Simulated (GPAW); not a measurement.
# PtSe2 (1T monolayer): G0W0 on several meshes in GPAW

Wanted: mesh dependence and cost of G0W0 for PtSe2 (1T monolayer).

Program: GPAW 26.7.0. Level of theory: LDA and many-body steps on it, plane waves. Results are calculated unless marked as measured.

### 1. Set-up

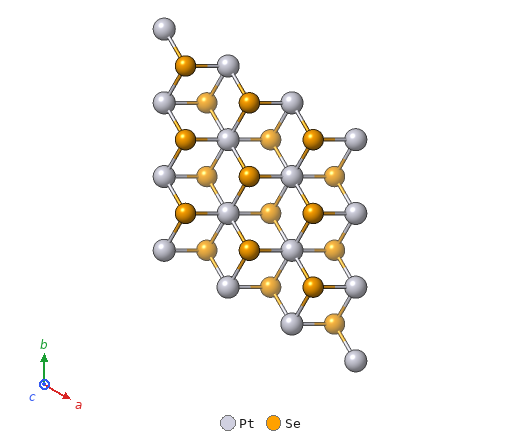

Start, viewed from above; platinum light grey, selenium orange. 3×3×1 cells are drawn. Some periodic images of atoms are drawn too.

The cell holds 3 atoms: 1 Pt and 2 Se. Its edges and angles: a = 3.669 Å, b = 3.669 Å, c = 14.100 Å, α = 90.0°, β = 90.0°, γ = 120.0°. Vacuum lies along c.

As a file:

```cif
data_structure
_symmetry_space_group_name_H-M 'P 1'
_symmetry_Int_Tables_number 1
_cell_length_a 3.6686
_cell_length_b 3.6686
_cell_length_c 14.1000
_cell_angle_alpha 90.000
_cell_angle_beta 90.000
_cell_angle_gamma 120.000
_cell_volume 164.34
loop_
_atom_site_label
_atom_site_type_symbol
_atom_site_fract_x
_atom_site_fract_y
_atom_site_fract_z
_atom_site_occupancy
Pt1 Pt 0.00000 0.00000 0.50000 1
Se2 Se 0.33333 0.66667 0.59161 1
Se3 Se 0.66667 0.33333 0.40839 1
```

The structure was relaxed with LDA. The runs that relaxed it are not among those shown. Spin-orbit coupling is left out unless a step names it.

### 2. Empty states on the mesh, 9×9×1 mesh, 383 bands

This step: GPAW 26.7.0; DFT, LDA, plane waves, PAW.

The sums over transitions need many empty states on a uniform mesh; this step solves for them.

run.py reads:

```python
import json
import numpy as np
from gpaw.mpi import world
from gpaw import GPAW

calc = GPAW('gs.gpw').fixed_density(kpts={'size': (9, 9, 1), 'gamma': True},
    parallel={'domain': 1, 'band': 1},
    txt='nscf.txt')
calc.diagonalize_full_hamiltonian(nbands=383)
calc.write('full.gpw', mode='all')
res = {}
kpts = calc.get_ibz_k_points()
res['kpts'] = kpts
res['eigenvalues'] = [calc.get_eigenvalues(kpt=k) for k in range(len(kpts))]
res['n_electrons'] = calc.get_number_of_electrons()

if world.rank == 0:
    with open('result.json', 'w') as f:
        json.dump(res, f, default=lambda x: x.tolist())
```

Command:

```
$ mpirun -n 12 gpaw python run.py
```

Numbers of over 12 decimals in the logs are rounded to 6 here.

What it wrote:

```text
Diagonalizing LCAO Hamiltonian
Converting LCAO to pw mode
convergence criteria:
- Maximum integral of absolute [eigenst]ate change: 4e-08 eV^2 / valence electron
maximum number of iterations: 100

SCF iterations
|iter     |     time |      energy | eigst |  dens |
|iter:   1|  |             | +0.64 |       |
|iter:   2|  |             | -0.47 |       |
|iter:   3|  |             | -1.67 |       |
[...]
|iter:  10|  |             | -6.92 |       |
|iter:  11|  |             | -7.39 |       |
|iter:  12|  |             | -7.71c|       |
SCF steps: 12
  __  _  _
 | _ |_)|_||  |
 |__||  | ||/\| - 26.7.0

Input parameters:
  mode=PW(ecut=450.000000),
  convergence={'density': 1e-06, 'bands': -3},
  gpts=array([18, 18, 70]),
  kpts=MonkhorstPack(size=(9, 9, 1), gamma=True),
  maxiter=100,
  nbands=21,
  occupations=Occupations(name='fermi-dirac', width=0.001, fixmagmom=False),
  parallel={'domain': 1, 'band': 1},
  xc=XC(name='LDA')
Matrix size: 3553x3553
# Writing to full.gpw (mode='all')
  [... matrices ...]

timing:  # [seconds]
  Total: 51.649  # ━━━━━━━━━━━━━━━━━━━━━━━━━━━━━━━━━━━━━━━━━━━━━━━━━━━━━━━━━━
```

It took 56 s on 12 MPI ranks of Arm Neoverse V2, shared host; peak memory 12 GiB.

Numbers from this step:

| Property | Result |
| --- | --- |
| gap | 1.346 eV |
| k of the valence top | 0, 0, 0 |
| k of the conduction bottom | 0.2222, 0, 0 |
| least direct gap | 1.547 eV |
| k points computed | 12 |
| lowest point of the top converged band, above the valence top | 97.5125 eV |

On this mesh the gap is 1.346 eV.

### 3. 9×9×1

G0W0 replaces the xc potential by the self-energy, built once from these orbitals. Only a window of levels is corrected, while the sums run over the empty bands that the input names.

This step: G0W0 on LDA, plane waves, PAW.

run.py reads:

```python
import json
import numpy as np
from gpaw.mpi import world
from gpaw.response.g0w0 import G0W0

gw = G0W0('full.gpw',
    filename='gw',
    kpts=[0, 3],
    bands=(12, 16),
    ecut=60,
    nbands=173,
    truncation='2D',
    integrate_gamma='sphere',
    q0_correction=True,
    frequencies={'type': 'nonlinear', 'domega0': 0.15, 'omega2': 15.0},
    eta=0.1,
    nblocksmax=True)
gw.calculate()
res = {mode: {k: v for k, v in r.items() if k != 'sigma_eskwn'}
       for mode, r in gw.all_results.items()}

if world.rank == 0:
    with open('result.json', 'w') as f:
        json.dump(res, f, default=lambda x: x.tolist())
```

Command:

```
$ mpirun -n 16 gpaw python run.py
```

What it wrote:

```text
Using integrator: PointIntegrator
NonLinearFrequencyDescriptor(from 0.000 to 110.916 eV, 183 points)
Nonperiodic BCs:  [False False  True]
Using integrator: PointIntegrator
NonLinearFrequencyDescriptor(from 0.000 to 110.916 eV, 183 points)
Nonperiodic BCs:  [False False  True]
Applying analytical 2D correction to W:
    Evaluating Gamma point contribution to W on a 17x17x1 grid
  ___  _ _ _
 |   || | | |
 | | || | | |
 |__ ||_____|
 |___|

BZ k-points: Symmetries present (total): 12

  [... matrices ...]
81 k-points: 9 x 9 x 1 Monkhorst-Pack grid
12 k-points in the irreducible part of the Brillouin zone
       k-points in crystal coordinates                weights
   0:     0.00000000    0.00000000    0.00000000          1/81
   1:     0.11111111    0.00000000    0.00000000          6/81
   2:     0.22222222   -0.11111111    0.00000000          6/81
   3:     0.22222222    0.00000000    0.00000000          6/81
   4:     0.33333333   -0.11111111    0.00000000         12/81
   5:     0.33333333    0.00000000    0.00000000          6/81
   6:     0.33333333    0.33333333    0.00000000          2/81
   7:     0.44444444   -0.22222222    0.00000000          6/81
   8:     0.44444444   -0.11111111    0.00000000         12/81
   9:     0.44444444    0.00000000    0.00000000          6/81
          ...
  11:     0.44444444    0.44444444    0.00000000          6/81

Distributing spins, k-points and bands (1 x 2 x 4) over 2 processes
Number of blocks: 8

Quasi particle states:
k-points (IBZ indices): [0, 3]
Band range: (12, 16)
  [... matrices ...]
Computational parameters:
Plane wave cut-off: 60 eV
Number of bands: 173
Coulomb cutoff: 2D
Broadening: 0.1 eV

fxc modes: GW
Kernel: RPA
Using full-frequency real axis integration
Summing all q:

Calculating screened Coulomb potential
2D Coulomb truncation
NonLinearFrequencyDescriptor(from 0.000 to 110.916 eV, 183 points)
Removing empty qpoint cache files...

Calculating chi0 body with:
    Ground state adapter containing:
    Number of spins: 1
    Number of kpoints: 81
    Number of irreducible kpoints: 12
    Number of completely occupied states: 14
    Number of partially occupied states: 14
    Occupied states memory: 4.844970703125 M / cpu

    Linear response parametrization:
    q_c: [0.0, 0.0, 0.0]
    Number of frequency points: 183
    Planewave cutoff: 60.0
    Number of bands: 173
    Number of planewaves: 167
    Broadening (eta): 0.1
    comm.size: 16
    kncomm.size: 2
    blockcomm.size: 8

    Memory estimate of potentially large arrays:
        chi0_wGG: 9.734510 M / cpu
Integrating chi0 body.

Symmetries of q_c:
    Direct symmetries (Uq -> q): 12
    Indirect symmetries (TUq -> q): 0
In total 12 allowed symmetries.

  [... matrices ...]
12 groups of equivalent kpoints. 85.185185% reduction.

Integral kind: spectral function
Integrating chi0 head and wings.

Symmetries of q_c:
    Direct symmetries (Uq -> q): 12
    Indirect symmetries (TUq -> q): 0
In total 12 allowed symmetries.

  [... matrices ...]
12 groups of equivalent kpoints. 85.185185% reduction.

Integral kind: spectral function wings

Calculating chi0 body with:
    Ground state adapter containing:
    Number of spins: 1
    Number of kpoints: 81
    Number of irreducible kpoints: 12
    Number of completely occupied states: 14
    Number of partially occupied states: 14
    Occupied states memory: 4.844970703125 M / cpu

[... the further q-points ...]

Results:
f:      Occupation numbers
eps:     KS-eigenvalues [eV]
vxc:     KS vxc [eV]
exx:     Exact exchange [eV]
sigma:   Self-energies [eV]
dsigma:  Self-energy derivatives
Z:       Renormalization factors
qp:      QP-energies [eV]

k-point 0 (0): (0.000, 0.000, 0.000)                GW
band       f     eps     vxc     exx   sigma  dsigma       Z      qp
                                                                   GW
  12   1.000  -1.120 -16.604 -17.829   1.262  -0.379   0.725  -1.093
  13   1.000  -1.120 -16.604 -17.829   1.262  -0.379   0.725  -1.093
  14   0.000   2.007 -21.117 -17.192  -2.252  -0.349   0.741   3.247
  15   0.000   2.007 -21.117 -17.192  -2.252  -0.349   0.741   3.247

k-point 1 (3): (0.222, 0.000, 0.000)                GW
band       f     eps     vxc     exx   sigma  dsigma       Z      qp
                                                                   GW
  12   1.000  -1.368 -18.577 -20.484   1.976  -0.387   0.721  -1.319
  13   1.000  -1.321 -15.549 -17.150   1.490  -0.407   0.711  -1.399
  14   0.000   0.226 -19.307 -16.065  -1.807  -0.363   0.734   1.279
  15   0.000   1.563 -20.264 -16.282  -2.385  -0.345   0.743   2.750
```

Wall time 87 s (16 MPI ranks); peak memory 5.8 GiB; 21 min of CPU time.

Numbers from this step:

```yaml
g0w0_gap_on_the_points_computed: 2.373 eV
least_direct_g0w0_gap_on_the_computed_points: 2.598 eV
z_at_the_valence_top: 0.7249
z_at_the_conduction_bottom: 0.7338
starting_gap_on_the_mesh: 1.346 eV
k_of_the_valence_top: 0, 0, 0
k_of_the_conduction_bottom: 0.2222, 0, 0
```

The gap on the mesh goes from 1.35 eV to 2.37 eV, a correction of +1.03 eV.

### 4. Empty states on the mesh, 6×6×1 mesh, 183 bands

This step: DFT, LDA, plane waves, PAW.

run.py reads:

```python
import json
import numpy as np
from gpaw.mpi import world
from gpaw import GPAW

calc = GPAW('gs.gpw').fixed_density(kpts={'size': (6, 6, 1), 'gamma': True},
    nbands=213,
    convergence={'bands': 183},
    txt='nscf.txt')
calc.write('full.gpw', mode='all')
res = {}
kpts = calc.get_ibz_k_points()
res['kpts'] = kpts
res['eigenvalues'] = [calc.get_eigenvalues(kpt=k) for k in range(len(kpts))]
res['n_electrons'] = calc.get_number_of_electrons()

if world.rank == 0:
    with open('result.json', 'w') as f:
        json.dump(res, f, default=lambda x: x.tolist())
```

Command:

```
$ mpirun -n 16 gpaw python run.py
```

What it wrote:

```text
Diagonalizing LCAO Hamiltonian
Converting LCAO to pw mode
convergence criteria:
- Maximum integral of absolute [eigenst]ate change: 4e-08 eV^2 / valence electron
maximum number of iterations: 100

SCF iterations
|iter     |     time |      energy | eigst |  dens |
|iter:   1|  |             | +4.24 |       |
|iter:   2|  |             | +3.03 |       |
|iter:   3|  |             | +1.90 |       |
[...]
|iter:  13|  |             | -6.60 |       |
|iter:  14|  |             | -7.13 |       |
|iter:  15|  |             | -7.46c|       |
SCF steps: 15
  __  _  _
 | _ |_)|_||  |
 |__||  | ||/\| - 26.7.0

Input parameters:
  mode=PW(ecut=450.000000),
  convergence={'bands': 183},
  gpts=array([18, 18, 70]),
  kpts=MonkhorstPack(size=(6, 6, 1), gamma=True),
  maxiter=100,
  nbands=213,
  occupations=Occupations(name='fermi-dirac', width=0.001, fixmagmom=False),
  parallel={},
  xc=XC(name='LDA')
# Writing to full.gpw (mode='all')
  [... matrices ...]

timing:  # [seconds]
  Total: 0.089  # ━━━━━━━━━━━━━━━━━━━━━━━━━━━━━━━━━━━━━━━━━━━━━━━━━━━━━━━━━━━
```

Elapsed: 18 s, on 16 MPI ranks; peak memory 2.6 GiB.

This step gave:

| Item | Value |
| --- | --- |
| gap | 1.657 eV |
| k of the valence top | 0, 0, 0 |
| k of the conduction bottom | 0.1667, 0, 0 |
| least direct gap | 1.731 eV |
| k points computed | 7 |
| lowest point of the top converged band, above the valence top | 58.2116 eV |

On this mesh the gap is 1.657 eV.

### 5. 6×6×1

This step: G0W0 on LDA, plane waves, PAW.

run.py reads:

```python
import json
import numpy as np
from gpaw.mpi import world
from gpaw.response.g0w0 import G0W0

gw = G0W0('full.gpw',
    filename='gw',
    kpts=[0, 1],
    bands=(12, 16),
    ecut=60,
    nbands=173,
    truncation='2D',
    integrate_gamma='sphere',
    q0_correction=True,
    frequencies={'type': 'nonlinear', 'domega0': 0.15, 'omega2': 15.0},
    eta=0.1,
    nblocksmax=True)
gw.calculate()
res = {mode: {k: v for k, v in r.items() if k != 'sigma_eskwn'}
       for mode, r in gw.all_results.items()}

if world.rank == 0:
    with open('result.json', 'w') as f:
        json.dump(res, f, default=lambda x: x.tolist())
```

Command:

```
$ mpirun -n 16 gpaw python run.py
```

What it wrote:

```text
Using integrator: PointIntegrator
NonLinearFrequencyDescriptor(from 0.000 to 110.916 eV, 183 points)
Nonperiodic BCs:  [False False  True]
Using integrator: PointIntegrator
NonLinearFrequencyDescriptor(from 0.000 to 110.916 eV, 183 points)
Nonperiodic BCs:  [False False  True]
Applying analytical 2D correction to W:
    Evaluating Gamma point contribution to W on a 25x25x1 grid
  ___  _ _ _
 |   || | | |
 | | || | | |
 |__ ||_____|
 |___|

BZ k-points: Symmetries present (total): 12

  [... matrices ...]
36 k-points: 6 x 6 x 1 Monkhorst-Pack grid + [1/12,1/12,0.000000]
7 k-points in the irreducible part of the Brillouin zone
       k-points in crystal coordinates                weights
   0:     0.00000000    0.00000000    0.00000000          1/36
   1:     0.16666667    0.00000000    0.00000000          6/36
   2:     0.33333333   -0.16666667    0.00000000          6/36
   3:     0.33333333    0.00000000    0.00000000          6/36
   4:     0.33333333    0.33333333    0.00000000          2/36
   5:     0.50000000    0.33333333    0.00000000         12/36
   6:     0.50000000    0.50000000    0.00000000          3/36

Distributing spins, k-points and bands (1 x 2 x 4) over 2 processes
Number of blocks: 8

Quasi particle states:
k-points (IBZ indices): [0, 1]
Band range: (12, 16)
  [... matrices ...]
Computational parameters:
Plane wave cut-off: 60 eV
Number of bands: 173
Coulomb cutoff: 2D
Broadening: 0.1 eV

fxc modes: GW
Kernel: RPA
Using full-frequency real axis integration
Summing all q:

Calculating screened Coulomb potential
2D Coulomb truncation
NonLinearFrequencyDescriptor(from 0.000 to 110.916 eV, 183 points)
Removing empty qpoint cache files...

Calculating chi0 body with:
    Ground state adapter containing:
    Number of spins: 1
    Number of kpoints: 36
[...]
q_c: [1.3877787807814457e-17, 1.3877787807814457e-17, 0.0]
    Number of frequency points: 183
    Planewave cutoff: 60.0
    Number of bands: 173
    Number of planewaves: 167
    Broadening (eta): 0.1
    comm.size: 16
    kncomm.size: 2
    blockcomm.size: 8

    Memory estimate of potentially large arrays:
        chi0_wGG: 9.734510 M / cpu
Integrating chi0 body.

Symmetries of q_c:
    Direct symmetries (Uq -> q): 12
    Indirect symmetries (TUq -> q): 0
In total 12 allowed symmetries.

  [... matrices ...]
7 groups of equivalent kpoints. 80.555556% reduction.

Integral kind: spectral function
Integrating chi0 head and wings.

Symmetries of q_c:
    Direct symmetries (Uq -> q): 12
    Indirect symmetries (TUq -> q): 0
In total 12 allowed symmetries.

  [... matrices ...]
7 groups of equivalent kpoints. 80.555556% reduction.

Integral kind: spectral function wings

Calculating chi0 body with:
    Ground state adapter containing:
    Number of spins: 1
    Number of kpoints: 36
    Number of irreducible kpoints: 7
    Number of completely occupied states: 14
    Number of partially occupied states: 14
[... the further q-points ...]

Results:
f:      Occupation numbers
eps:     KS-eigenvalues [eV]
vxc:     KS vxc [eV]
exx:     Exact exchange [eV]
sigma:   Self-energies [eV]
dsigma:  Self-energy derivatives
Z:       Renormalization factors
qp:      QP-energies [eV]

k-point 0 (0): (0.000, 0.000, 0.000)                GW
band       f     eps     vxc     exx   sigma  dsigma       Z      qp
                                                                   GW
  12   1.000  -1.120 -16.604 -17.839   1.223  -0.369   0.730  -1.129
  13   1.000  -1.120 -16.604 -17.839   1.223  -0.369   0.730  -1.129
  14   0.000   2.007 -21.117 -17.163  -2.239  -0.372   0.729   3.257
[...]
k-point 1 (1): (0.167, 0.000, 0.000)                GW
band       f     eps     vxc     exx   sigma  dsigma       Z      qp
                                                                   GW
[...]
14   0.000   0.537 -19.482 -16.165  -1.832  -0.385   0.722   1.610
  15   0.000   1.649 -20.410 -16.453  -2.304  -0.368   0.731   2.857
```

It took 30 s on 16 MPI ranks; peak memory 5.3 GiB; 7.3 min of CPU time.

Numbers from this step:

```yaml
g0w0_gap_on_the_points_computed: 2.739 eV
least_direct_g0w0_gap_on_the_computed_points: 2.789 eV
z_at_the_valence_top: 0.7305
z_at_the_conduction_bottom: 0.7219
starting_gap_on_the_mesh: 1.657 eV
k_of_the_valence_top: 0, 0, 0
k_of_the_conduction_bottom: 0.1667, 0, 0
```

Against G0W0 in GPAW (9×9×1 mesh, 173 bands, screening to 60 eV, full frequency, Hilbert transform), the gap moves by +0.366 eV.

### 6. Side by side

Times are wall times on 16 MPI ranks of Arm Neoverse V2, shared host, good to a factor of about two.

```csv
run,mesh,bands,screening cutoff (eV),DFT gap (eV),gap on the mesh (eV),direct (eV),time
9×9×1,9×9×1,173,60,1.346,2.373,2.598,87 s
6×6×1,6×6×1,173,60,1.657,2.739,2.789,30 s
```

### 7. What came out

| Quantity | Value |
| --- | --- |
| 9×9×1 | 2.373 eV |
| 6×6×1 | 2.739 eV |
| known limits | not at the basis limit; no spin polarisation; d states lean on the start; no spin-orbit coupling |

In words: 6×6×1: +0.366 eV against 9×9×1, +0.311 eV of it in the start. Bands and cutoff are finite, so the gap is not at the basis limit. The miss can reach some tenths of an eV and take either sign; the mesh is an error of its own. These stock PAW sets were not made for GW; the filled d or f shell of Se lies in the frozen core, which bears on start and correction. In the G0W0 runs levels were corrected at 2 k points alone, so a gap called «on the mesh» is the least over those, and an edge elsewhere would be missed. The runs have no spin polarisation. For a closed low-spin shell that is the natural state; where a d or f shell is open it is a constraint, and the gap is then not the crystal's own. With d states at the gap, one-shot GW leans hard on its start. The many-body steps are scalar-relativistic: spin-orbit coupling is not in them.

[Paths, hosts, dates, memory and timing lines, banners, echoed tables and standing remarks are left out of the program output.]

[Logs are printed without paths, hosts, clocks, repeated set-up lines and the standing remarks that a program may print on its own settings, such as how far it seeks lower states.]

[Runs of the session that timed out or met a known fault of the program may be left out.]

[Hosts, paths, dates, database ids (printed as entryN), source tags and the programs' standing remarks are cut or masked in the printed files.]
